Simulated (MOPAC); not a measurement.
**PM6-DH+ run of C4H7F (SMILES C/C=C\CF)**

Aim: the adiabatic ionisation energy of C4H7F at PM6-DH+, from 2 runs. 

The calculation is run with MOPAC 23.2.5.

6 further runs of the same task are left out: 6 set aside as unsound or not needed.

### 1 The structure to begin with

C4H7F: 12 atoms, total charge 0, spin state singlet. SMILES: `C/C=C\CF`. All atoms were displaced at random from a relaxed shape. This is a higher conformer, about 13 kJ/mol above the lowest found by a separate search. The run starts from this shape.

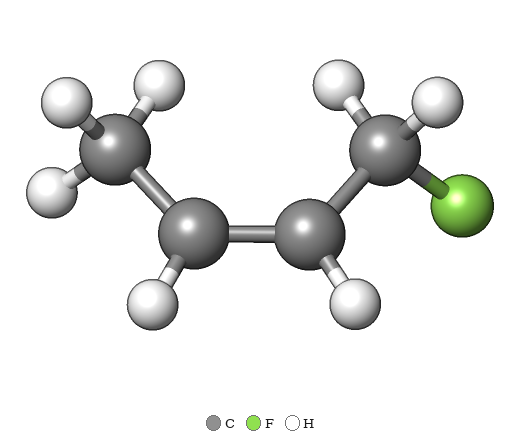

The structure, seen from a chosen angle (carbon grey, fluorine green, hydrogen white).

### 2 A geometry optimisation at PM6-DH+

calc.mop

```
pm6-dh+ ef precise bonds cycles=300 gnorm=0.02 disp charge=0 aux(precision=6) threads=1


C     -1.628403    -0.266684     0.115225
C     -0.462952    -0.524805    -0.762371
C      0.816258    -0.163989    -0.578272
C      1.353832     0.580473     0.566509
F      2.042764     1.722660     0.130479
H     -2.013860    -1.221309     0.507909
H     -2.439511     0.185896    -0.435398
H     -1.399857     0.374409     0.972109
H     -0.677753    -1.056484    -1.688188
H      1.557661    -0.419148    -1.337289
H      0.583538     0.921808     1.279905
H      2.072801    -0.035205     1.143497
```

Run with:

```console
$ mopac calc.mop
```

calc.out:

```text
MOPAC v23.2.5
PM6-DH+ CALCULATION RESULTS
[...]
 *  GNORM      - EXIT WHEN GRADIENT NORM DROPS BELOW 0.020
[...]
           Empirical Formula: C4 H7 F  =    12 atoms
      MOLECULAR POINT GROUP   :   C1
[...]
 CYCLE:     1 TIME:   0.000 TIME LEFT:  2.00D  GRAD.:    51.433 HEAT: -45.96924
[...]
 CYCLE:   128 TIME:   0.000 TIME LEFT:  2.00D  GRAD.:     0.011 HEAT: -48.02924
[...]
     SCF FIELD WAS ACHIEVED
[...]
                              SUM =        -48.02924 KCAL/MOL = FINAL HEAT OF FORMATION
          TOTAL ENERGY            =      -1056.03174 EV
          ELECTRONIC ENERGY       =      -3326.53907 EV
          CORE-CORE REPULSION     =       2270.50734 EV
          COSMO AREA              =        117.70 SQUARE ANGSTROMS
          COSMO VOLUME            =        103.32 CUBIC ANGSTROMS
          GRADIENT NORM           =          0.01102          =       0.00318 PER ATOM
          IONIZATION POTENTIAL    =          9.967312 EV
          HOMO LUMO ENERGIES (EV) =         -9.967  0.999
          NO. OF FILLED LEVELS    =         15
          MOLECULAR WEIGHT        =         74.0977         POINT GROUP:  Cs
[...]
              NET ATOMIC CHARGES AND DIPOLE CONTRIBUTIONS
  ATOM NO.   TYPE          CHARGE      No. of ELECS.   s-Pop       p-Pop
    1          C          -0.478191        4.4782     1.07840     3.39979
    2          C          -0.087204        4.0872     1.10362     2.98359
    3          C          -0.241205        4.2412     1.11559     3.12561
    4          C          -0.056383        4.0564     1.11549     2.94089
    5          F          -0.197410        7.1974     1.97264     5.22477
    6          H           0.162350        0.8376     0.83765
    7          H           0.157266        0.8427     0.84273
    8          H           0.162095        0.8379     0.83790
    9          H           0.139551        0.8604     0.86045
   10          H           0.167050        0.8330     0.83295
   11          H           0.136021        0.8640     0.86398
   12          H           0.136060        0.8639     0.86394
 DIPOLE           X         Y         Z       TOTAL
 POINT-CHG.    -2.159    -0.730     0.404     2.315
 HYBRID         0.130     0.083     0.079     0.174
 SUM           -2.029    -0.647     0.483     2.184
[...]
 * JOB ENDED NORMALLY *
[...]
```

Run time: 0.32 s. Hardware: 1 thread of Intel Xeon Platinum 8375C at 2.90GHz (Ice Lake), shared host.

Steps, from the record of the run:

```csv
step,energy from the first frame kept (eV),largest force (eV/Å)
0,0.0000,1.2917
6,-0.0569,0.1711
12,-0.0606,0.0992
18,-0.0661,0.0314
24,-0.0666,0.0224
30,-0.0677,0.0349
36,-0.0740,0.0701
42,-0.0796,0.1190
48,-0.0830,0.1700
54,-0.0856,0.0665
60,-0.0860,0.0056
66,-0.0860,0.0042
72,-0.0860,0.0907
78,-0.0871,0.0237
84,-0.0876,0.0149
90,-0.0884,0.0718
96,-0.0889,0.0416
102,-0.0891,0.0423
108,-0.0888,0.1348
114,-0.0891,0.0614
120,-0.0893,0.0055
126,-0.0893,0.0006
127,-0.0893,0.0003
```

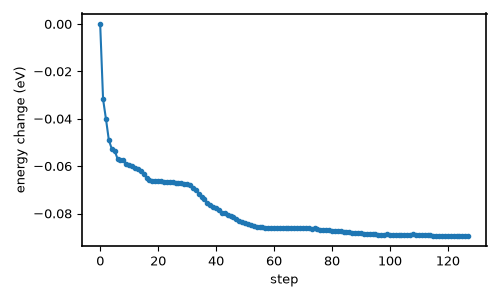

Energy along the run.

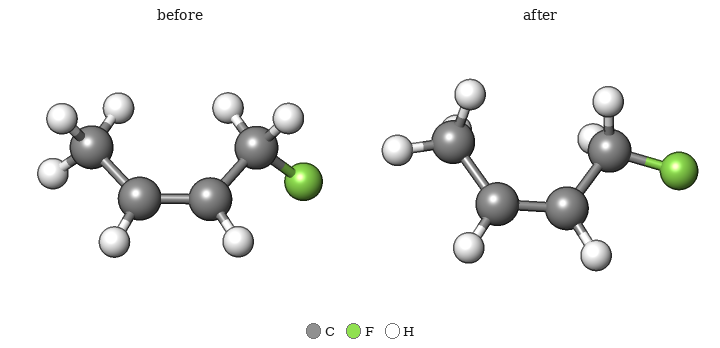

Before and after, at one scale.

After the run. Bond lengths: C1–C2 1.491 Å, C2–C3 1.337 Å, C3–C4 1.495 Å, C4–F5 1.375 Å, C1–H6 1.100 Å, C1–H7 1.097 Å, C1–H8 1.100 Å, C2–H9 1.092 Å, C3–H10 1.093 Å, C4–H11 1.109 Å, C4–H12 1.109 Å. Some angles: C1–C2–C3 124.6°, C2–C3–C4 123.6°, C3–C4–F5 109.7°, C1–C2–H9 115.0°, C3–C2–H9 120.4°, C2–C1–H6 111.5°, C2–C1–H7 112.2°, C2–C1–H8 111.6°, C2–C3–H10 120.9°, C4–C3–H10 115.6°.

### 3 The doublet cation: a geometry optimisation at PM6-DH+

calc.mop

```
PM6-DH+ DISP CHARGE=1 CYCLES=300 DOUBLET UHF GNORM=0.05 AUX(PRECISION=6) T=10M THREADS=1
C4H7F

C -1.555804 1 -0.452401 1 0.207030 1
C -0.516227 1 -0.437642 1 -0.861641 1
C 0.697583 1 0.108361 1 -0.732885 1
C 1.172552 1 0.782267 1 0.514417 1
F 2.457140 1 1.237690 1 0.333713 1
H -1.207303 1 -0.989450 1 1.101287 1
H -2.481317 1 -0.941764 1 -0.122204 1
H -1.824489 1 0.565757 1 0.524154 1
H -0.810036 1 -0.917845 1 -1.797362 1
H 1.413887 1 0.084172 1 -1.557713 1
H 0.558141 1 1.669129 1 0.771748 1
H 1.203840 1 0.088945 1 1.379604 1
```

Run with:

```console
$ mopac calc.mop
```

calc.out:

```text
MOPAC v23.2.5
PM6-DH+ CALCULATION RESULTS
[...]
 *  GNORM      - EXIT WHEN GRADIENT NORM DROPS BELOW 0.050
[...]
           Empirical Formula: C4 H7 F  =    12 atoms
      MOLECULAR POINT GROUP   :   Cs
[...]
 CYCLE:     1 TIME:   0.008 TIME LEFT: 10.00M  GRAD.:   186.343 HEAT:  172.0120
[...]
 CYCLE:    36 TIME:   0.008 TIME LEFT: 10.00M  GRAD.:     0.046 HEAT:  165.1522
[...]
     SCF FIELD WAS ACHIEVED
[...]
                              SUM =        165.15220 KCAL/MOL = FINAL HEAT OF FORMATION
          TOTAL ENERGY            =      -1046.78656 EV
          ELECTRONIC ENERGY       =      -3301.23931 EV
          CORE-CORE REPULSION     =       2254.45275 EV
          COSMO AREA              =        118.28 SQUARE ANGSTROMS
          COSMO VOLUME            =        104.05 CUBIC ANGSTROMS
          GRADIENT NORM           =          0.04557          =       0.01316 PER ATOM
          IONIZATION POTENTIAL    =         16.448541 EV
          ALPHA SOMO LUMO (EV)    =        -16.449 -6.798
          BETA  SOMO LUMO (EV)    =        -18.205 -8.481
          NO. OF ALPHA ELECTRONS  =         15
          NO. OF BETA  ELECTRONS  =         14
          MOLECULAR WEIGHT        =         74.0977         POINT GROUP:  Cs
[...]
              NET ATOMIC CHARGES AND DIPOLE CONTRIBUTIONS
  ATOM NO.   TYPE          CHARGE      No. of ELECS.   s-Pop       p-Pop
    1          C          -0.593811        4.5938     1.09028     3.50353
    2          C           0.217564        3.7824     1.16720     2.61523
    3          C           0.037259        3.9627     1.18561     2.77714
    4          C          -0.195301        4.1953     1.12451     3.07079
    5          F          -0.069966        7.0700     1.97493     5.09503
    6          H           0.254400        0.7456     0.74560
    7          H           0.240617        0.7594     0.75938
    8          H           0.252218        0.7478     0.74778
    9          H           0.194794        0.8052     0.80521
   10          H           0.219221        0.7808     0.78078
   11          H           0.221575        0.7784     0.77842
   12          H           0.221428        0.7786     0.77857
 DIPOLE           X         Y         Z       TOTAL
 POINT-CHG.    -4.689    -2.306    -0.960     5.313
 HYBRID         0.097     0.042     0.013     0.107
 SUM           -4.592    -2.264    -0.948     5.207
[...]
                    (S**2)  =    0.751876
[...]
 * JOB ENDED NORMALLY *
[...]
```

Wall time 0.16 s (1 thread of Intel Xeon Platinum 8375C at 2.90GHz (Ice Lake), shared host).

Step by step:

```csv
step,energy from the first frame kept (eV),largest force (eV/Å)
0,0.0000,5.5743
2,-0.2326,1.3874
4,-0.2856,0.6812
6,-0.2933,0.1852
8,-0.2950,0.1361
10,-0.2956,0.0321
12,-0.2958,0.0370
14,-0.2964,0.0531
16,-0.2970,0.0346
18,-0.2973,0.0208
20,-0.2974,0.0133
22,-0.2974,0.0052
24,-0.2975,0.0030
26,-0.2975,0.0015
28,-0.2975,0.0015
30,-0.2975,0.0021
32,-0.2975,0.0013
34,-0.2975,0.0012
35,-0.2975,0.0012
```

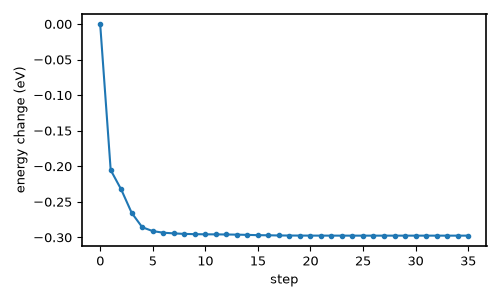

Energy along the run.

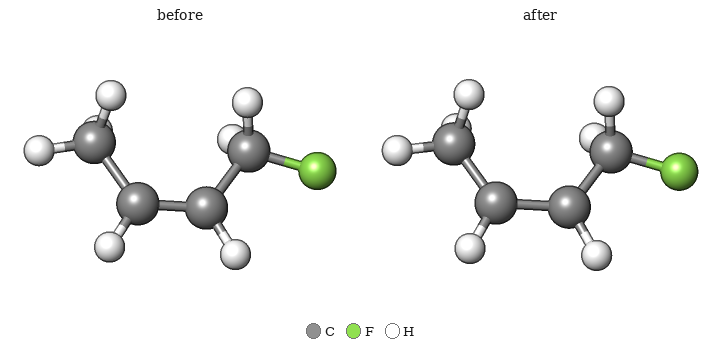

Before and after, at one scale.

After the run. Bond lengths: C1–C2 1.440 Å, C2–C3 1.424 Å, C3–C4 1.462 Å, C4–F5 1.366 Å, C1–H6 1.120 Å, C1–H7 1.114 Å, C1–H8 1.119 Å, C2–H9 1.110 Å, C3–H10 1.112 Å, C4–H11 1.127 Å, C4–H12 1.127 Å. Some angles: C1–C2–C3 124.6°, C2–C3–C4 124.4°, C3–C4–F5 110.1°, C1–C2–H9 117.8°, C3–C2–H9 117.7°, C2–C1–H6 114.1°, C2–C1–H7 114.5°, C2–C1–H8 114.4°, C2–C3–H10 118.2°, C4–C3–H10 117.4°.

### 4 What came out

At PM6-DH+:

| quantity | value |
| --- | --- |
| run 1, PM6-DH+: total energy at the end | -38.80845 Eh |
| run 1, PM6-DH+: dipole moment | 2.18 D |
| run 1, PM6-DH+: HOMO energy | -9.97 eV |
| run 1, PM6-DH+: LUMO energy | 1.00 eV |
| run 1, PM6-DH+: HOMO–LUMO gap | 10.97 eV |
| run 1, PM6-DH+: dispersion energy | -1.95 kJ/mol |
| run 1, PM6-DH+: heat of formation | -48.0 kcal/mol |
| doublet cation: total energy at the end | -38.46870 Eh |
| doublet cation: HOMO energy (over α and β) | -16.45 eV |
| doublet cation: LUMO energy (over α and β) | -8.48 eV |
| doublet cation: dispersion energy | -2.03 kJ/mol |
| doublet cation: heat of formation | 165.2 kcal/mol |
| doublet cation: ⟨S²⟩ | 0.752 |
| adiabatic ionisation energy (to the doublet cation, no zero-point term) | 9.244 eV |

What this shows: The adiabatic ionisation energy (to the doublet cation, no zero-point term) is 9.24 eV (213 kcal/mol). The optimisation (run 1, PM6-DH+) took 127 steps and changed the energy by -0.089 eV. The optimisation (doublet cation) took 35 steps and changed the energy by -0.297 eV.
